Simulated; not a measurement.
# Simulated STM of Cr monolayer on V(100), started antiferromagnetic, part 3 of 4

Aim: Tersoff-Hamann images and vacuum spectra of Cr monolayer on V(100), started antiferromagnetic.

Plane-wave DFT, PBE, built-in PAW (the session's first sound run).

So far, work function, upper face (eV): step 2 (relaxation) 3.94.

In doubt: warnings of the run leave room for a lower electronic state, so energies may not be the lowest and differences between runs may mislead.

### Step 3. Images and spectra (continued)

Level of this step: plane-wave DFT, PBE, built-in PAW; Tersoff-Hamann images.

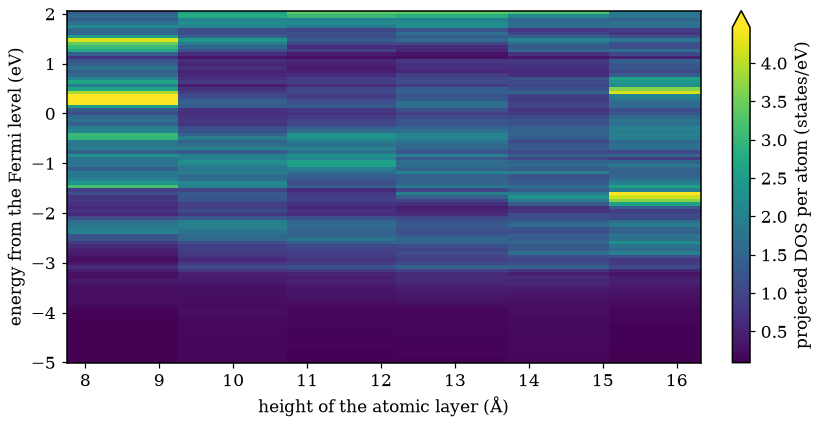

Projected DOS per atom over height of the atomic layer and energy from the Fermi level. Layers: V2 V2 V2 V2 V2 Cr2 from below.

Site moment by atom:

| atom | site moment (μB) |
| --- | --- |
| V1 | 0.00 |
| V2 | 0.00 |
| V3 | -0.08 |
| V4 | 0.08 |
| V5 | 0.00 |
| V6 | 0.00 |
| V7 | -0.16 |
| V8 | 0.16 |
| V9 | 0.00 |
| V10 | 0.00 |
| Cr11 | 1.81 |
| Cr12 | -1.81 |

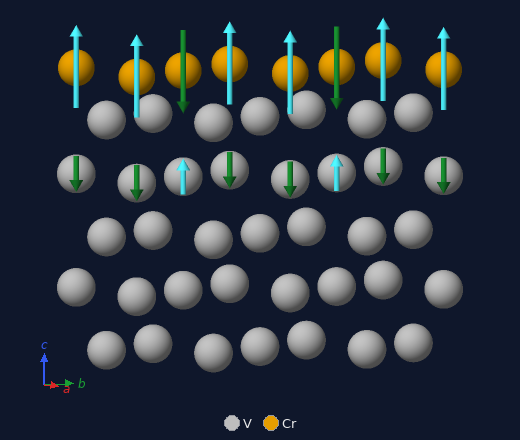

Site moment as arrows, the longest 1.81 μB. Up and down stand for the sign. Arrows give size and sign along the axis of quantisation, drawn up and down the page. Each arrow also spans its atom, so small moments look longer than they are. The two directions have two colours. 1×2×1 cells are drawn. Some periodic images of atoms are drawn too.

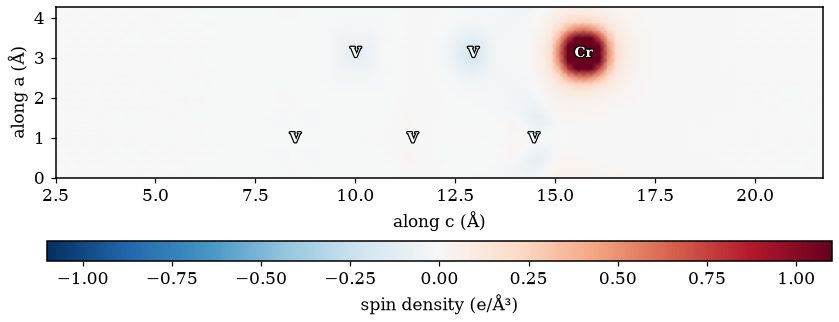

Spin density in the ca plane at fractional y = 0.000, with atoms of V and Cr within 0.2 Å of it. The map starts off the cell's origin, so that atoms lie inside it. The far vacuum is left out of the map.

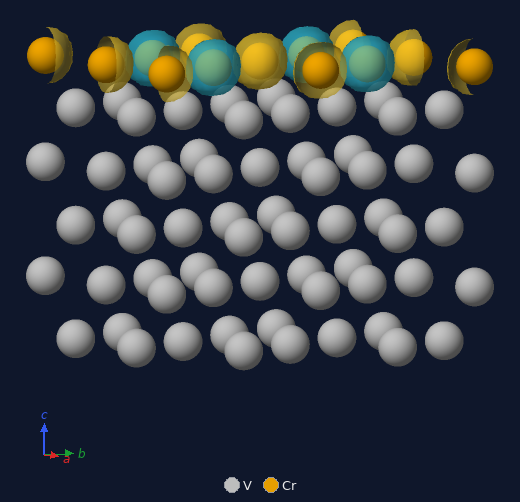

Surfaces of spin density = ±0.33 e/Å³, which hold about 50 % of the integral of its size. The two colours are the two signs. 2×2×1 cells are drawn.

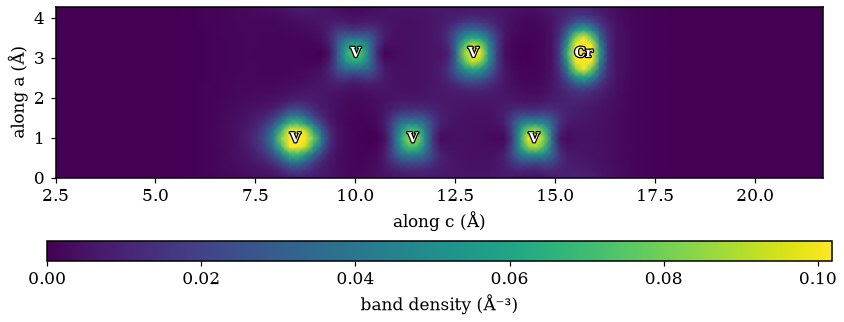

Band density in the ca plane at fractional y = 0.000, with atoms of V and Cr within 0.2 Å of it. The map starts off the cell's origin, so that atoms lie inside it. The far vacuum is left out of the map.

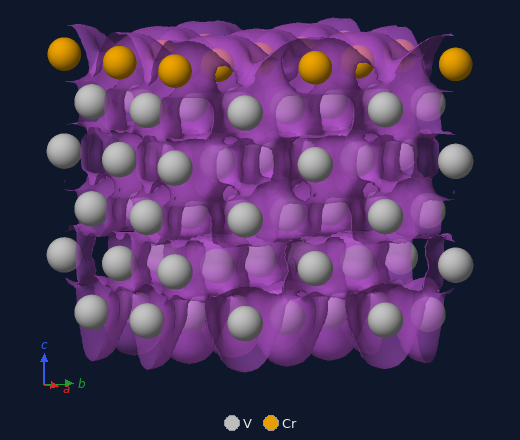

Surface of band density = 0.0056 Å⁻³, which holds about 70 % of the integral of its size. 2×2×1 cells are drawn.

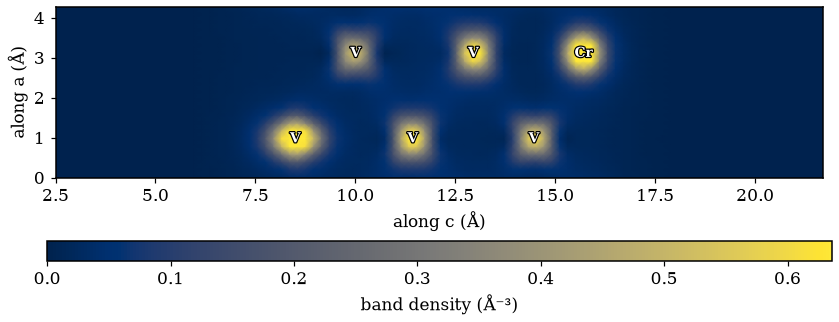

Band density in the ca plane at fractional y = 0.000, with atoms of V and Cr within 0.2 Å of it. The map starts off the cell's origin, so that atoms lie inside it. The far vacuum is left out of the map.

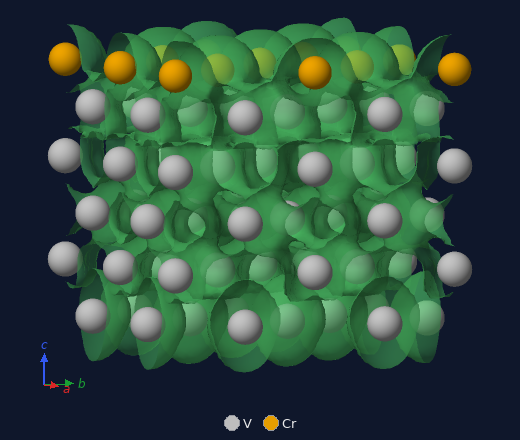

Surface of band density = 0.035 Å⁻³, which holds about 70 % of the integral of its size. 2×2×1 cells are drawn.

By hand: a state at energy E under a flat barrier decays with κ = 0.512 √(barrier in eV) Å⁻¹. For the window at +0.1 V the mean barrier is 3.95 − (+0.05) = 3.90 eV, so κ = 1.01 Å⁻¹ for states at the zone centre; the fit gives 1.01 Å⁻¹. The two agree.

Over the biases and setpoints the corrugation runs from 0.0018 to 0.17 Å.

### Step 4. A changed input

A run with a changed input: it repeats the earlier run that gave the images with kpoints.mp_grid.grid from [14, 14, 1] to [4, 4, 1]; its output block differs too.

Input file input.yaml:

```yaml
crystal:
  lattice:
    - [4.2709249584, 0.0, 0.0]
    - [0.0, 4.2709249584, 0.0]
    - [0.0, 0.0, 24.4670980392]
  atoms:
    - { symbol: V, position: [0.0, 0.5, 0.347405319] }
    - { symbol: V, position: [0.5, 0.0, 0.347405319] }
    - { symbol: V, position: [0.0, 0.0, 0.4091208522] }
    - { symbol: V, position: [0.5, 0.5, 0.4091208522] }
    - { symbol: V, position: [0.0, 0.5, 0.4674660091] }
    - { symbol: V, position: [0.5, 0.0, 0.4674660091] }
    - { symbol: V, position: [0.0, 0.0, 0.5295076302] }
    - { symbol: V, position: [0.5, 0.5, 0.5295076931] }
    - { symbol: V, position: [0.0, 0.5, 0.5914816978] }
    - { symbol: V, position: [0.5, 0.0, 0.5914816978] }
    - { symbol: Cr, position: [0.0, 0.0, 0.6419500122], spin: 3.0 }
    - { symbol: Cr, position: [0.5, 0.5, 0.6419499808], spin: -3.0 }
magnetization:
  spin_polarized: true
kpoints:
  mp_grid: { grid: [4, 4, 1] }
hamiltonian:
  xc: pbe
scf:
  occupations: { method: fermi_dirac, width: 0.05 }
  convergence: { dr2_threshold: 1.0e-09 }
  n_extra_bands: 25
efield:
  axis: 3
  dipole_correction: true
  ramp_position: 0.97
  ramp_width: 0.06
output:
  band_densities: [{ e_range: [-0.5, 0] }, { e_range: [0, 0.5] }]
  write_potential: true
  write_density: true
  volumetric_format: npy
```

On the command line:

```bash
dft run input.yaml --threads 4 --pin off --max-ram 6144MiB --backend cpu --events-out ev --progress --plain --runs-dir out
```

Numbers of over 12 decimals in the logs are rounded to 6 here.

The log of the run:

```text
[...]
Crystal: 12 atoms, lattice volume = 446.299 Å³
Basis set: ecut = 420 eV, 8665 PW (Γ)
Bands: 104, of which v1, the nominal top of the filled ones, is band 79 counted from 1 (78 counted from 0)
Symmetry: 8 space group operations
k-points: 6 of 16
[...]
Starting moments: Σ|m| = 6 μB on 2 of 12 sites
[...]
SCF iter   1: F=—  HF=-35879.475037 eV  |F-HF|=—  |Δ(HF+E_count)|=         —  Δρ=7.52e-2 (↑7.52e-2 ↓7.52e-2)  dr2=4.04e2  dr2_m=3.15e0  M=-0.000 μB ∫|m|=3.627 μB  β_m=0.30  ethr=3.10e-3  p=0.000 e·Å  D=2.33e-7 V/Å  ΔV_dip=-0.00 eV  dr2_dipole=1.77e-1  V_vac-E_F(+/−)=8.97/8.97 eV  ⟨swp⟩=9.9  Hψ=6281  notcnv=0  defer=2
[...]
SCF iter  22: F=-35873.063936 eV  HF=-35873.063936 eV  |F-HF|=5.17e-10  |Δ(HF+E_count)|=  9.60e-10  Δρ=3.17e-7 (↑3.17e-7 ↓2.92e-7)  dr2=7.28e-10  dr2_m=2.70e-10  M=-0.000 μB ∫|m|=5.282 μB  ethr=1.00e-12  p=-0.013 e·Å  D=-5.28e-3 V/Å  ΔV_dip=0.13 eV  dr2_dipole=6.89e-11  V_vac-E_F(+/−)=3.94/3.81 eV  ⟨swp⟩=14.9  Hψ=5826  notcnv=0
SCF 1 converged in 22 iterations: F = -35873.063936 eV  dr2 = 7.28e-10
[...]
Symmetry: 4 space group operations
k-points: 9 of 16
[...]
SCF iter  18: F=-35873.165090 eV  HF=-35873.165090 eV  |F-HF|=1.09e-10  |Δ(HF+E_count)|=  3.64e-11  Δρ=1.26e-9 (↑1.26e-9 ↓1.26e-9)  dr2=2.46e-14  dr2_m=1.98e-16  M=0.000 μB ∫|m|=9.224 μB  ethr=1.00e-12  p=-0.012 e·Å  D=-4.83e-3 V/Å  ΔV_dip=0.12 eV  dr2_dipole=4.80e-17  V_vac-E_F(+/−)=3.93/3.82 eV  ⟨swp⟩=1.0  Hψ=3825  notcnv=0
SCF 2 converged in 18 iterations: F = -35873.165090 eV  dr2 = 2.46e-14
[...]
SCF iter   2: F=-35873.165090 eV  HF=-35873.165090 eV  |F-HF|=7.28e-12  |Δ(HF+E_count)|=  1.09e-10  Δρ=8.80e-10 (↑8.66e-10 ↓8.80e-10)  dr2=1.30e-14  dr2_m=4.39e-17  M=0.000 μB ∫|m|=9.224 μB  ethr=1.00e-12  p=-0.012 e·Å  D=-4.83e-3 V/Å  ΔV_dip=0.12 eV  dr2_dipole=4.25e-17  V_vac-E_F(+/−)=3.93/3.82 eV  ⟨swp⟩=20.1  Hψ=6033  notcnv=0
SCF 3 converged in 2 iterations: F = -35873.165090 eV  dr2 = 1.30e-14
[...]
SCF iter   4: F=—  HF=-35873.395909 eV  |F-HF|=—  |Δ(HF+E_count)|=   4.68e-3  Δρ=1.34e-3 (↑1.34e-3 ↓1.14e-3)  dr2=2.14e-1  dr2_m=1.03e-3  M=2.882 μB ∫|m|=10.499 μB  ethr=6.33e-7  p=0.015 e·Å  D=6.07e-3 V/Å  ΔV_dip=-0.15 eV  dr2_dipole=7.43e-2  V_vac-E_F(+/−)=3.70/3.85 eV  ⟨swp⟩=1.0  Hψ=6076  notcnv=0
this SCF's setup event announced max_iter 4: a cap that the engine derives, which gives way to 158 iterations because this look along open shells stands lower than the state that it set out from. From here on the SCF can send more iterations than it announced.
SCF iter   5: F=—  HF=-35873.393208 eV  |F-HF|=—  |Δ(HF+E_count)|=   2.70e-3  Δρ=2.91e-4 (↑2.91e-4 ↓2.15e-4)  dr2=6.57e-3  dr2_m=1.31e-5  M=2.870 μB ∫|m|=10.529 μB  ethr=6.33e-7  p=0.014 e·Å  D=5.79e-3 V/Å  ΔV_dip=-0.14 eV  dr2_dipole=1.73e-3  V_vac-E_F(+/−)=3.68/3.82 eV  ⟨swp⟩=1.0  Hψ=4809  notcnv=0
[...]
SCF iter  15: F=-35873.393088 eV  HF=-35873.393088 eV  |F-HF|=3.27e-10  |Δ(HF+E_count)|=  7.28e-12  Δρ=3.92e-8 (↑3.92e-8 ↓3.16e-8)  dr2=2.93e-10  dr2_m=8.11e-13  M=2.877 μB ∫|m|=10.532 μB  ethr=1.00e-12  p=0.015 e·Å  D=5.91e-3 V/Å  ΔV_dip=-0.14 eV  dr2_dipole=1.12e-10  V_vac-E_F(+/−)=3.68/3.82 eV  ⟨swp⟩=1.0  Hψ=3816  notcnv=0
SCF 4 converged in 15 iterations: F = -35873.393088 eV  dr2 = 2.93e-10
[...]
SCF converged after 2 iterations
Stability not told: the SCF's own minimisation came to no verdict on its close; the lowest value that the minimisation read is 1.1e-1 (residual 5.1e-2): no lower mode is shown, and none is ruled out
Magnetization: 0.0000 μB (79.0000 up, 79.0000 down)
Absolute magnetization: 9.2892 μB (∫|ρ↑−ρ↓|, with the PAW one-centre terms)
[...]
Per-site moments (μB) at R_I (Å): [(-1.476809, 1.078851), (1.476809, 1.078851), (-0.095299, 1.059576), (0.095299, 1.059576), (0.223173, 1.059576), (-0.223172, 1.059576), (-0.120077, 1.080360), (0.120077, 1.080359), (0.019019, 1.017543), (-0.019018, 1.017543), (1.838691, 1.017543), (-1.838666, 1.017543)]
Free energy (F): -35873.165090 eV
[...]
Internal energy: -35872.990266 eV  (E = F + TS)
E sigma→0 (E₀):  -35873.077678 eV
Entropy (-TS):   -0.174823 eV (-14.569 meV/atom)
Fermi energy:    3.680764 eV
Dipole field:    D = -0.004828 V/Å  (p = -0.011907 e·Å, saw-weighted, corrected)
Work function:   Φ+ = 3.9344 eV   Φ− = 3.8163 eV
[...]
--- Band table (eV; the first three rows and the last of 18) ---
  k-point 0 ↑: bands = [... 75 lower, 3.6465, 3.6690, 3.9809, 3.9874, 4.0009, 4.0764, 4.1068, 4.2008, ... 21 higher]
  k-point 1 ↑: bands = [... 75 lower, 3.3888, 3.5664, 3.5790, 3.7238, 3.7278, 3.8655, 4.0951, 4.1032, ... 21 higher]
  k-point 2 ↑: bands = [... 75 lower, 2.9914, 3.1019, 3.1758, 3.2867, 3.3175, 3.6381, 3.9166, 3.9441, ... 21 higher]
  k-point 8 ↓: bands = [... 75 lower, 3.3817, 3.6911, 3.7464, 3.8505, 3.9761, 4.0388, 4.1021, 4.2042, ... 21 higher]
--- Band densities, each state counted as filled ---
  window                                       electrons  max residual (eV)  cut levels
  e_range: [-0.5, 0]                 4.625000 + 4.625000             2.0e-6           0
  e_range: [0, 0.5]                  4.125000 + 4.125000             1.6e-6           0
```

The job ended after 6.2 min (4 threads of Intel Xeon Platinum 8488C (Sapphire Rapids), shared host; peak memory 2.3 GiB).

| quantity | this run | earlier run | difference |
| --- | --- | --- | --- |
| work function, upper face (eV) | 3.934 | 3.952 | -0.017 |
| work function, lower face (eV) | 3.816 | 3.859 | -0.042 |
| dipole along the normal (e·Å) | -0.01191 | -0.009372 | -0.0025 |
| decay constant at -0.5 V (Å⁻¹) | 1.003 | 1.002 | 3.6e-4 |
| corrugation at -0.5 V, setpoint from 3 Å (Å) | 0.05958 | 0.01910 | 0.040 |
| corrugation at -0.5 V, setpoint from 3 Å, polarised tip (Å) | 0.09064 | 0.09179 | -0.0012 |
| decay constant at +0.5 V (Å⁻¹) | 1.010 | 1.004 | 0.0057 |
| corrugation at +0.5 V, setpoint from 3 Å (Å) | 0.09193 | 0.05667 | 0.035 |

What moves beyond 0.01 in its unit (for the dipole 0.5 % and 5e-5 e·Å, for corrugations under 0.1 Å a tenth of their size): dipole along the normal (-0.00254 e·Å), corrugation at -0.5 V, setpoint from 3 Å (+0.0405 Å), corrugation at +0.5 V, setpoint from 3 Å (+0.0353 Å), work function, lower face (-0.0424 eV) and work function, upper face (-0.0172 eV).

The change shows in the results, which are not taken further.

(Part 3 of 4 ends here.)

[Logs are printed without paths, hosts, clocks, repeated set-up lines and the standing remarks that a program may print on its own settings, such as how far it seeks lower states.]

[Hosts, paths, dates, database ids (printed as entryN), source tags and the programs' standing remarks are cut or masked in the printed files.]
